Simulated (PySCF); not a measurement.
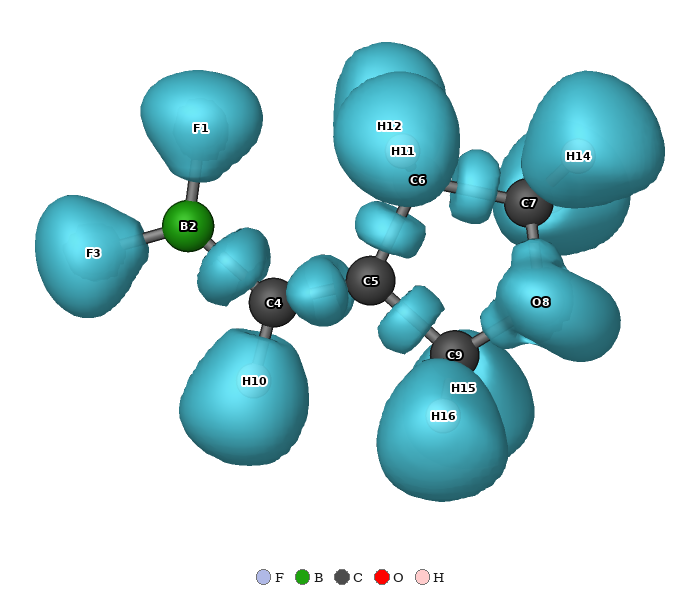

The picture shows: C₅H₇BF₂O (SMILES FB(F)/C=C1\CCOC1). Isosurface of the ELF at 0.75 (cyan), seen across its widest extent. Core shells and regions of very low density are left out.

Geometry: GFN2-xTB.

Method: PBE0/pcSseg-1, SCF density, gas phase, non-relativistic in PySCF 2.14.0.

Input

```
{"job": {"kind": "nmr", "xc": "PBE0", "basis": "pcSseg-1"}, "charge": 0, "multiplicity": 1}
F      2.473512     1.640172     0.037378
B      2.628245     0.339308    -0.160917
F      3.891633    -0.028334    -0.290594
C      1.467630    -0.665762    -0.235816
C      0.168722    -0.359555    -0.129148
C     -0.445204     0.993026     0.066263
C     -1.905021     0.647553     0.386669
O     -2.156928    -0.585071    -0.257696
C     -0.970099    -1.341477    -0.182922
H      1.721105    -1.706794    -0.390520
H     -0.370832     1.561097    -0.863343
H      0.042295     1.567264     0.850390
H     -2.040416     0.539506     1.473446
H     -2.624874     1.371958     0.006484
H     -0.959716    -1.960704     0.729688
H     -0.927651    -2.003245    -1.050772
```

Run with:

```sh
OMP_NUM_THREADS=1 python probes_run.py task.json out
```

Identify the bonds, lone pairs and shells in this picture.

Answer. At this value the surface marks out one region between bonded B–C atoms (shared pairs), four regions between bonded C–C atoms (shared pairs), seven regions around hydrogen nuclei, two regions on F in which the atom's valence shell and bonds are merged and one region on O in which the atom's valence shell and bonds are merged.

Values along some short contacts:
B–F (1.32 Å): the ELF peaks at about 0.85 between the atoms, as expected for a polar covalent bond. C–C (1.34 Å): the ELF peaks at about 0.95 between the atoms; a short, multiple covalent bond.

Time and hardware: the PBE0/pcSseg-1 NMR shielding run behind this (16 atoms in its input) took 64 s of wall time on one thread of Arm Neoverse N1, with a peak memory of 0.83 GiB. The host was shared with other jobs.
